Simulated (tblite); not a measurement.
# Geometry relaxation, with input and output: C$_{4}$H$_{8}$N$_{2}$O$_{2}$Si$_{2}$

- system: C$_{4}$H$_{8}$N$_{2}$O$_{2}$Si$_{2}$
- method: GFN2-xTB geometry optimisation, gas phase (tblite 0.8.0)

It belongs to a series of runs on one base structure; here: SiH2 inserted into a C-O bond.

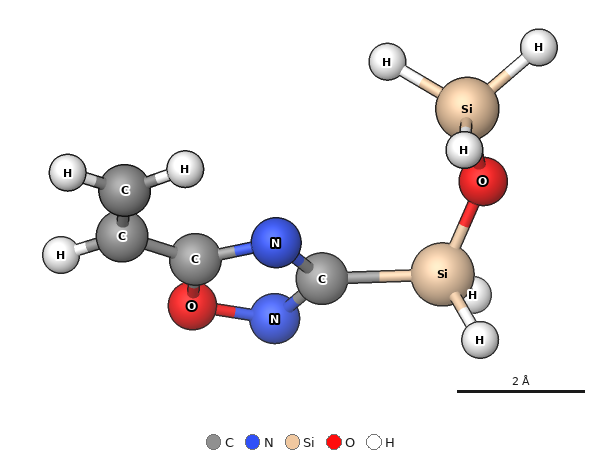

Figure 1. The input geometry (ball-and-stick view, seen at a tilt).

## Input file
```
{"job": {"kind": "relax", "xc": "GFN2-xTB", "basis": "xTB"}, "charge": 0, "multiplicity": 1}
C      2.761700    -0.711800     1.690800
C      2.686000    -1.228300     0.450900
C      1.642400    -0.921300    -0.432700
N      0.607900    -0.100000    -0.229600
C     -0.108400    -0.164800    -1.386700
Si    -1.719100     0.806100    -1.675500
O     -2.725300     0.841800    -0.359400
Si    -2.582700     1.043800     1.284200
N      0.428900    -0.965900    -2.323400
O      1.561300    -1.462900    -1.700500
H      3.565500    -0.964400     2.359500
H      1.995000    -0.022600     2.063600
H      3.451200    -1.918100     0.125700
H     -2.480000     0.246600    -2.818700
H     -1.405600     2.224500    -2.032900
H     -1.985300    -0.167700     1.900500
H     -3.938500     1.241000     1.861900
H     -1.763700     2.230100     1.570600
```

The first line tells a small driver script what to run in tblite; the rest is the geometry in Å.

Hardware: 1 CPU thread, shared host.

Command:
```bash
OMP_NUM_THREADS=1 python <driver script> task.json out
```

## Output
```
step      E/eV     max force
  0    -819.62932    3.163
  1    -819.80087    1.245
  2    -819.84110    0.616
  3    -819.86557    0.543
  4    -819.88653    0.507
  5    -819.91049    0.426
  6    -819.93161    0.362
  7    -819.94764    0.335
  8    -819.95741    0.247
  9    -819.96394    0.278
 10    -819.96854    0.212
 11    -819.97183    0.181
 12    -819.97472    0.150
 13    -819.97730    0.188
 14    -819.97927    0.169
 15    -819.98066    0.093
 16    -819.98171    0.089
 17    -819.98262    0.104
 18    -819.98346    0.106
 19    -819.98420    0.076
 20    -819.98495    0.091
 21    -819.98587    0.102
 22    -819.98677    0.090
 23    -819.98738    0.062
 24    -819.98777    0.059
 25    -819.98823    0.069
 26    -819.98898    0.090
 27    -819.99010    0.119
 28    -819.99126    0.090
 29    -819.99204    0.049
 30    -819.99245    0.048
 31    -819.99281    0.051
 32    -819.99323    0.048
 33    -819.99359    0.049
 34    -819.99385    0.039
 35    -819.99406    0.035
 36    -819.99431    0.039
 37    -819.99463    0.044
 38    -819.99501    0.049
 39    -819.99540    0.044
 40    -819.99573    0.051
 41    -819.99600    0.039
 42    -819.99628    0.039
 43    -819.99658    0.042
 44    -819.99685    0.038
 45    -819.99702    0.029
 46    -819.99713    0.016
 47    -819.99719    0.016
 48    -819.99724    0.014
 49    -819.99727    0.013
 50    -819.99730    0.011
 51    -819.99734    0.013
 52    -819.99738    0.014
 53    -819.99740    0.012
 54    -819.99742    0.009
```

## Trajectory as extended XYZ (Å, eV, eV/Å), 12 of the 55 frames kept, from step=0 to step=54
```
18
Properties=species:S:1:pos:R:3:forces:R:3 step=0 energy=-819.62932
C     2.7617   -0.7118    1.6908   -0.5670   0.1600  -0.3930
C     2.6860   -1.2283    0.4509    1.0120  -0.0480   1.5390
C     1.6424   -0.9213   -0.4327   -2.3280   0.7530  -2.0050
N     0.6079   -0.1000   -0.2296    0.7180  -1.0240  -0.8050
C    -0.1084   -0.1648   -1.3867    0.1190  -0.4900  -0.8660
Si   -1.7191    0.8061   -1.6755   -0.5510   0.4490  -0.1050
O    -2.7253    0.8418   -0.3594    0.8970  -0.0450   0.0670
Si   -2.5827    1.0438    1.2842   -0.1680  -0.1780   0.0580
N     0.4289   -0.9659   -2.3234    0.3250   0.8580   2.6080
O     1.5613   -1.4629   -1.7005   -0.1310   0.4150   0.5360
H     3.5655   -0.9644    2.3595   -0.0070   0.0000  -0.0450
H     1.9950   -0.0226    2.0636    0.4250  -0.3760  -0.2650
H     3.4512   -1.9181    0.1257   -0.0820  -0.0160  -0.2380
H    -2.4800    0.2466   -2.8187    0.1550  -0.0590   0.5330
H    -1.4056    2.2245   -2.0329    0.0510  -0.4550   0.2860
H    -1.9853   -0.1677    1.9005   -0.1110   0.2840  -0.3060
H    -3.9385    1.2410    1.8619    0.2980  -0.0840  -0.4660
H    -1.7637    2.2301    1.5706   -0.0540  -0.1440  -0.1320
18
Properties=species:S:1:pos:R:3:forces:R:3 step=5 energy=-819.91049
C     2.7513   -0.7138    1.6838   -0.0340   0.0460   0.0290
C     2.6816   -1.2261    0.4610    0.0720  -0.0090   0.0280
C     1.6119   -0.9041   -0.4508   -0.3540   0.1840  -0.0060
N     0.5943   -0.1079   -0.2343    0.0660   0.0360   0.1510
C    -0.1305   -0.1563   -1.3892    0.1530  -0.1580   0.0080
Si   -1.7330    0.8271   -1.6825    0.3520  -0.2320   0.0640
O    -2.6282    0.8341   -0.3341   -0.0140  -0.0580  -0.0320
Si   -2.5778    1.0370    1.2864    0.1170   0.0680   0.0860
N     0.4272   -0.9514   -2.2657   -0.0640   0.0520  -0.0760
O     1.5588   -1.4431   -1.6782   -0.1610   0.0880   0.0030
H     3.5560   -0.9599    2.3526    0.0390  -0.0360   0.0080
H     2.0037   -0.0317    2.0464   -0.0660   0.0350  -0.0280
H     3.4336   -1.9128    0.0999   -0.0720  -0.0040  -0.1310
H    -2.4815    0.2235   -2.7637   -0.2070  -0.2100   0.0110
H    -1.3893    2.1981   -1.9998    0.1490   0.2980   0.0060
H    -1.9911   -0.1511    1.8668    0.1290  -0.2580   0.0660
H    -3.9255    1.2313    1.7960   -0.2230  -0.0090  -0.2260
H    -1.7703    2.2132    1.5537    0.1180   0.1670   0.0370
18
Properties=species:S:1:pos:R:3:forces:R:3 step=10 energy=-819.96854
C     2.7468   -0.7116    1.6815    0.0040  -0.0060  -0.0420
C     2.6700   -1.2185    0.4565    0.0290  -0.0120   0.0380
C     1.5870   -0.8876   -0.4350   -0.0190   0.0040   0.0020
N     0.5739   -0.0949   -0.2152    0.0330  -0.0320  -0.0040
C    -0.1359   -0.1557   -1.3767    0.0550   0.0220  -0.0630
Si   -1.7044    0.8250   -1.6892   -0.1730   0.1190   0.0290
O    -2.5658    0.8182   -0.3206   -0.0740   0.0360   0.0410
Si   -2.5512    1.0362    1.3010    0.0640  -0.0190  -0.0400
N     0.4190   -0.9410   -2.2565   -0.0020   0.0060  -0.0230
O     1.5428   -1.4272   -1.6627    0.0560  -0.0610   0.0110
H     3.5534   -0.9624    2.3477   -0.0020   0.0060   0.0050
H     1.9928   -0.0282    2.0326    0.0030  -0.0020   0.0270
H     3.4022   -1.9065    0.0563   -0.0330   0.0290   0.0140
H    -2.5159    0.1706   -2.7075   -0.0100   0.0010   0.0700
H    -1.3487    2.2176   -1.9747    0.0300  -0.0510  -0.0430
H    -1.9712   -0.1849    1.8606   -0.0160   0.0820   0.0500
H    -3.9532    1.2206    1.6939    0.1020  -0.0330  -0.1460
H    -1.7502    2.2365    1.5562   -0.0470  -0.0880   0.0740
18
Properties=species:S:1:pos:R:3:forces:R:3 step=15 energy=-819.98066
C     2.7470   -0.7091    1.6814   -0.0060  -0.0110   0.0190
C     2.6658   -1.2175    0.4584   -0.0370  -0.0030  -0.0150
C     1.5806   -0.8889   -0.4319    0.0160  -0.0160  -0.0110
N     0.5706   -0.0928   -0.2183   -0.0150   0.0340  -0.0370
C    -0.1324   -0.1455   -1.3869   -0.0320   0.0020   0.0040
Si   -1.7145    0.8360   -1.6837    0.0740  -0.0420  -0.0380
O    -2.5746    0.8245   -0.3170    0.0440   0.0320  -0.0510
Si   -2.5332    1.0308    1.3012   -0.0330  -0.0130  -0.0180
N     0.4228   -0.9374   -2.2608    0.0020   0.0130  -0.0050
O     1.5414   -1.4324   -1.6582   -0.0250   0.0170  -0.0170
H     3.5533   -0.9610    2.3477    0.0070   0.0140  -0.0060
H     1.9917   -0.0286    2.0364    0.0130  -0.0050   0.0160
H     3.3925   -1.9028    0.0481    0.0270  -0.0080   0.0360
H    -2.5342    0.1563   -2.6767   -0.0180   0.0280   0.0270
H    -1.3306    2.2177   -1.9832   -0.0280  -0.0390  -0.0270
H    -1.9642   -0.1803    1.8794    0.0360  -0.0070   0.0470
H    -3.9418    1.2094    1.6300   -0.0700  -0.0060   0.0110
H    -1.7492    2.2278    1.5826    0.0440   0.0090   0.0640
18
Properties=species:S:1:pos:R:3:forces:R:3 step=20 energy=-819.98495
C     2.7441   -0.7114    1.6830   -0.0050   0.0180   0.0060
C     2.6597   -1.2195    0.4596    0.0150   0.0110   0.0100
C     1.5784   -0.8894   -0.4354    0.0080   0.0020  -0.0030
N     0.5712   -0.0874   -0.2258    0.0070  -0.0190   0.0070
C    -0.1316   -0.1434   -1.3929    0.0240  -0.0050  -0.0130
Si   -1.7089    0.8339   -1.6909   -0.0100  -0.0090   0.0100
O    -2.5643    0.8386   -0.3223    0.0350   0.0140   0.0590
Si   -2.5347    1.0282    1.2981   -0.0110   0.0210   0.0630
N     0.4230   -0.9352   -2.2667    0.0110  -0.0220   0.0010
O     1.5387   -1.4326   -1.6622    0.0140  -0.0050  -0.0020
H     3.5558   -0.9571    2.3450    0.0040  -0.0150  -0.0110
H     1.9940   -0.0297    2.0445   -0.0220   0.0070   0.0060
H     3.3942   -1.9022    0.0581   -0.0100  -0.0120  -0.0050
H    -2.5484    0.1584   -2.6631   -0.0450  -0.0310  -0.0550
H    -1.3317    2.2090   -1.9997    0.0130   0.0690  -0.0580
H    -1.9546   -0.1726    1.8975   -0.0210   0.0220  -0.0270
H    -3.9519    1.2018    1.6097    0.0180  -0.0170  -0.0010
H    -1.7420    2.2171    1.6117   -0.0230  -0.0300   0.0130
18
Properties=species:S:1:pos:R:3:forces:R:3 step=25 energy=-819.98823
C     2.7408   -0.7086    1.6854    0.0060  -0.0060  -0.0170
C     2.6578   -1.2176    0.4619    0.0040  -0.0020   0.0000
C     1.5799   -0.8898   -0.4382   -0.0160   0.0120   0.0060
N     0.5724   -0.0873   -0.2321   -0.0020  -0.0020  -0.0030
C    -0.1283   -0.1434   -1.4011   -0.0020  -0.0100  -0.0130
Si   -1.7089    0.8345   -1.6986   -0.0160   0.0350  -0.0120
O    -2.5373    0.8556   -0.3124    0.0250   0.0150  -0.0090
Si   -2.5386    1.0305    1.3098    0.0300  -0.0030  -0.0220
N     0.4274   -0.9387   -2.2714    0.0050  -0.0010  -0.0130
O     1.5422   -1.4349   -1.6646    0.0150  -0.0120   0.0110
H     3.5576   -0.9579    2.3402   -0.0170   0.0020   0.0170
H     1.9901   -0.0292    2.0519    0.0080  -0.0040  -0.0140
H     3.3918   -1.9047    0.0650   -0.0140   0.0140  -0.0030
H    -2.5689    0.1545   -2.6607    0.0430   0.0240   0.0480
H    -1.3324    2.2122   -2.0308   -0.0240  -0.0610  -0.0220
H    -1.9527   -0.1657    1.9056   -0.0230  -0.0460   0.0020
H    -3.9610    1.1905    1.5952   -0.0020  -0.0020   0.0190
H    -1.7407    2.2064    1.6430   -0.0210   0.0470   0.0260
18
Properties=species:S:1:pos:R:3:forces:R:3 step=29 energy=-819.99204
C     2.7399   -0.7036    1.6854   -0.0290  -0.0400   0.0030
C     2.6552   -1.2128    0.4622   -0.0240  -0.0280   0.0140
C     1.5762   -0.8881   -0.4386    0.0130   0.0050  -0.0220
N     0.5664   -0.0857   -0.2453    0.0320  -0.0180   0.0200
C    -0.1247   -0.1480   -1.4198    0.0260   0.0170   0.0160
Si   -1.7015    0.8379   -1.7045   -0.0170   0.0100  -0.0150
O    -2.4910    0.8870   -0.2980    0.0080   0.0300  -0.0100
Si   -2.5312    1.0335    1.3257    0.0040  -0.0050  -0.0170
N     0.4393   -0.9453   -2.2828   -0.0190  -0.0070   0.0130
O     1.5477   -1.4397   -1.6624    0.0170   0.0000  -0.0220
H     3.5518   -0.9602    2.3437   -0.0100   0.0200   0.0020
H     1.9859   -0.0289    2.0537    0.0220   0.0170  -0.0170
H     3.3849   -1.9061    0.0671   -0.0120   0.0380  -0.0060
H    -2.5816    0.1547   -2.6412   -0.0080  -0.0340   0.0130
H    -1.3414    2.2023   -2.0900    0.0140   0.0010   0.0060
H    -1.9670   -0.1788    1.9128   -0.0020  -0.0100  -0.0030
H    -3.9630    1.1729    1.5831    0.0180   0.0130   0.0170
H    -1.7548    2.2152    1.6972   -0.0330  -0.0080   0.0090
18
Properties=species:S:1:pos:R:3:forces:R:3 step=34 energy=-819.99385
C     2.7322   -0.7089    1.6879    0.0080   0.0250  -0.0120
C     2.6489   -1.2167    0.4644    0.0310   0.0050  -0.0090
C     1.5781   -0.8889   -0.4429   -0.0040  -0.0060   0.0090
N     0.5700   -0.0857   -0.2493    0.0030   0.0110  -0.0050
C    -0.1199   -0.1462   -1.4245   -0.0130  -0.0020   0.0010
Si   -1.6975    0.8393   -1.7108   -0.0060   0.0110  -0.0030
O    -2.4654    0.9124   -0.2938   -0.0070   0.0200  -0.0040
Si   -2.5269    1.0322    1.3304   -0.0040  -0.0010  -0.0030
N     0.4412   -0.9473   -2.2858    0.0040   0.0230  -0.0100
O     1.5511   -1.4408   -1.6668   -0.0120  -0.0030   0.0060
H     3.5462   -0.9576    2.3463   -0.0120  -0.0130   0.0010
H     1.9866   -0.0230    2.0509   -0.0230  -0.0010  -0.0020
H     3.3818   -1.9013    0.0647    0.0230  -0.0310   0.0080
H    -2.5918    0.1424   -2.6257    0.0100  -0.0230   0.0200
H    -1.3403    2.1989   -2.1178    0.0090  -0.0150   0.0060
H    -1.9735   -0.1870    1.9146    0.0100   0.0020  -0.0190
H    -3.9597    1.1674    1.5788   -0.0160   0.0060   0.0100
H    -1.7700    2.2169    1.7279   -0.0010  -0.0060   0.0070
18
Properties=species:S:1:pos:R:3:forces:R:3 step=39 energy=-819.99540
C     2.7282   -0.7049    1.6838    0.0010  -0.0180   0.0000
C     2.6535   -1.2182    0.4615   -0.0300   0.0070  -0.0070
C     1.5805   -0.8912   -0.4461    0.0160   0.0100  -0.0190
N     0.5752   -0.0836   -0.2528   -0.0030  -0.0130   0.0110
C    -0.1170   -0.1423   -1.4271    0.0210   0.0140   0.0070
Si   -1.6959    0.8419   -1.7149    0.0160  -0.0230   0.0340
O    -2.4479    0.9470   -0.2916   -0.0240   0.0070   0.0100
Si   -2.5279    1.0320    1.3336   -0.0150   0.0180   0.0120
N     0.4435   -0.9415   -2.2906   -0.0050  -0.0230   0.0190
O     1.5501   -1.4422   -1.6704    0.0140   0.0120  -0.0120
H     3.5341   -0.9595    2.3499    0.0000   0.0100   0.0030
H     1.9788   -0.0198    2.0438    0.0080  -0.0200  -0.0340
H     3.3876   -1.9082    0.0687   -0.0250   0.0200   0.0200
H    -2.5962    0.1179   -2.6029    0.0100  -0.0020   0.0080
H    -1.3342    2.1922   -2.1416   -0.0040   0.0110  -0.0170
H    -1.9746   -0.1936    1.9045    0.0050   0.0030  -0.0280
H    -3.9619    1.1654    1.5815   -0.0060  -0.0120  -0.0110
H    -1.7847    2.2150    1.7591    0.0200   0.0010   0.0050
18
Properties=species:S:1:pos:R:3:forces:R:3 step=44 energy=-819.99685
C     2.7239   -0.7061    1.6804   -0.0150  -0.0030   0.0040
C     2.6541   -1.2195    0.4584    0.0260  -0.0220   0.0140
C     1.5872   -0.8904   -0.4527    0.0010   0.0040   0.0120
N     0.5823   -0.0839   -0.2533    0.0160   0.0070   0.0010
C    -0.1115   -0.1386   -1.4253   -0.0180  -0.0240   0.0090
Si   -1.6918    0.8417   -1.7083   -0.0250   0.0230  -0.0080
O    -2.4436    0.9806   -0.2875    0.0030   0.0020  -0.0010
Si   -2.5323    1.0376    1.3390    0.0070   0.0060  -0.0090
N     0.4435   -0.9397   -2.2910    0.0000   0.0130  -0.0080
O     1.5535   -1.4395   -1.6770    0.0060   0.0020   0.0050
H     3.5237   -0.9591    2.3542   -0.0010   0.0050  -0.0020
H     1.9706   -0.0206    2.0271   -0.0100   0.0200   0.0160
H     3.3881   -1.9123    0.0757    0.0150  -0.0200  -0.0290
H    -2.5930    0.0954   -2.5779    0.0080   0.0110   0.0080
H    -1.3318    2.1847   -2.1653   -0.0180  -0.0210   0.0010
H    -1.9738   -0.1979    1.8827   -0.0010   0.0050  -0.0090
H    -3.9677    1.1603    1.5828   -0.0050  -0.0080  -0.0070
H    -1.7904    2.2137    1.7864    0.0110  -0.0020   0.0030
18
Properties=species:S:1:pos:R:3:forces:R:3 step=49 energy=-819.99727
C     2.7198   -0.7072    1.6801    0.0070   0.0020   0.0000
C     2.6555   -1.2226    0.4584    0.0010   0.0060  -0.0030
C     1.5900   -0.8898   -0.4541    0.0010  -0.0070   0.0020
N     0.5854   -0.0830   -0.2541   -0.0020  -0.0060   0.0070
C    -0.1111   -0.1392   -1.4249    0.0020   0.0040   0.0070
Si   -1.6914    0.8429   -1.7077    0.0080  -0.0070  -0.0030
O    -2.4332    0.9989   -0.2842   -0.0040   0.0090  -0.0040
Si   -2.5322    1.0408    1.3413    0.0040  -0.0040   0.0030
N     0.4448   -0.9381   -2.2921    0.0010   0.0030   0.0050
O     1.5558   -1.4377   -1.6789   -0.0010   0.0020  -0.0010
H     3.5185   -0.9574    2.3560   -0.0010  -0.0020   0.0070
H     1.9670   -0.0184    2.0239    0.0020  -0.0060  -0.0030
H     3.3892   -1.9162    0.0742   -0.0020   0.0010   0.0000
H    -2.5958    0.0875   -2.5643   -0.0100   0.0000  -0.0080
H    -1.3345    2.1791   -2.1817   -0.0110   0.0040  -0.0020
H    -1.9743   -0.1989    1.8751    0.0010  -0.0020  -0.0010
H    -3.9701    1.1541    1.5764    0.0030   0.0000  -0.0030
H    -1.7921    2.2117    1.8050    0.0030   0.0020  -0.0020
18
Properties=species:S:1:pos:R:3:forces:R:3 step=54 energy=-819.99742
C     2.7212   -0.7073    1.6797    0.0010  -0.0040   0.0040
C     2.6577   -1.2231    0.4580   -0.0030  -0.0030   0.0040
C     1.5911   -0.8908   -0.4532   -0.0030   0.0040   0.0020
N     0.5859   -0.0854   -0.2504   -0.0060   0.0000   0.0010
C    -0.1111   -0.1390   -1.4209   -0.0040   0.0000  -0.0010
Si   -1.6920    0.8417   -1.7077   -0.0070   0.0020   0.0000
O    -2.4356    1.0043   -0.2857    0.0030  -0.0010   0.0000
Si   -2.5313    1.0414    1.3404    0.0000   0.0010  -0.0040
N     0.4448   -0.9358   -2.2901    0.0000   0.0030  -0.0010
O     1.5566   -1.4361   -1.6791   -0.0010   0.0040   0.0020
H     3.5171   -0.9575    2.3588    0.0080  -0.0040  -0.0020
H     1.9671   -0.0195    2.0222    0.0000  -0.0010  -0.0050
H     3.3900   -1.9176    0.0730    0.0040   0.0040   0.0050
H    -2.5973    0.0871   -2.5652    0.0020  -0.0020   0.0020
H    -1.3402    2.1786   -2.1834    0.0000   0.0010  -0.0060
H    -1.9735   -0.1996    1.8715    0.0030  -0.0010  -0.0020
H    -3.9692    1.1534    1.5759    0.0030   0.0020   0.0000
H    -1.7900    2.2116    1.8047    0.0000  -0.0030  -0.0020
```

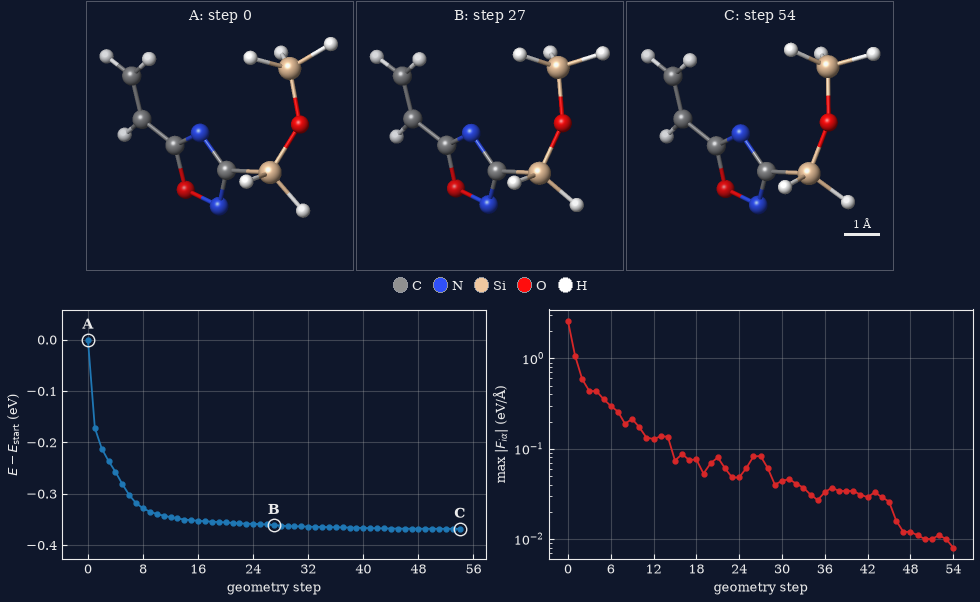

Figure 2. Frames of the relaxation (ball-and-stick view, seen at a tilt) above the curves, on which the letters mark them (steps are counted from 0).

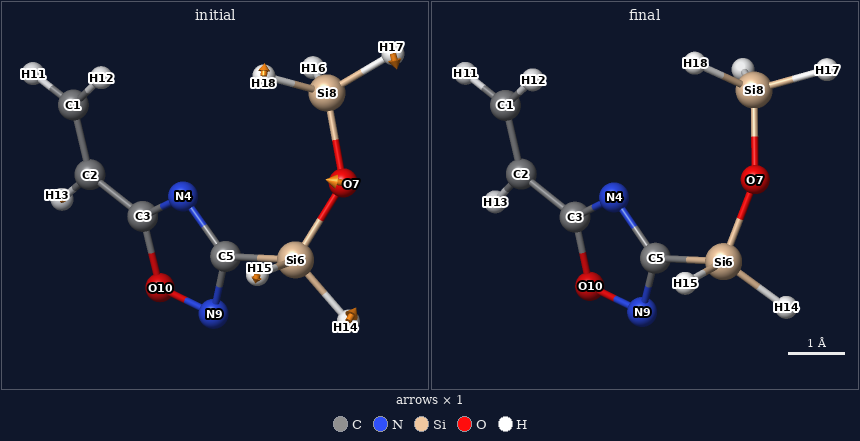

Figure 3. Before (left) and after (right) the relaxation, at one scale (ball-and-stick view, seen at a tilt). The orange arrows give the displacements, at true length. Over 54 geometry steps the energy falls by 0.368 eV. Largest force component: 2.6 eV/Å at the start, 0.008 eV/Å at the end. The largest move after the best rigid fit is that of O7, 0.34 Å. By element the largest moves are O 0.34 Å, H 0.32 Å, Si 0.08 Å, C 0.06 Å, N 0.05 Å. Distances before and after: Si6–O7 1.657 → 1.613 Å, C2–C3 1.401 → 1.442 Å, C3–O10 1.381 → 1.342 Å, Si6–H15 1.496 → 1.462 Å. Among the angles that change: Si6–O7–Si8 137.4° → 155.4°, H14–Si6–H15 106.3° → 115.6°, C5–Si6–O7 113.9° → 107.8°. (Atoms are counted from 1 in the order of the input.)

## Summary

| quantity | value |
| --- | --- |
| outcome | converged |
| total energy | −819.9974 eV |
| wall time | 0.86 s |
| peak memory | 0.18 GiB |

Hardware: one thread of Arm Neoverse N1. The machine was shared with other jobs.
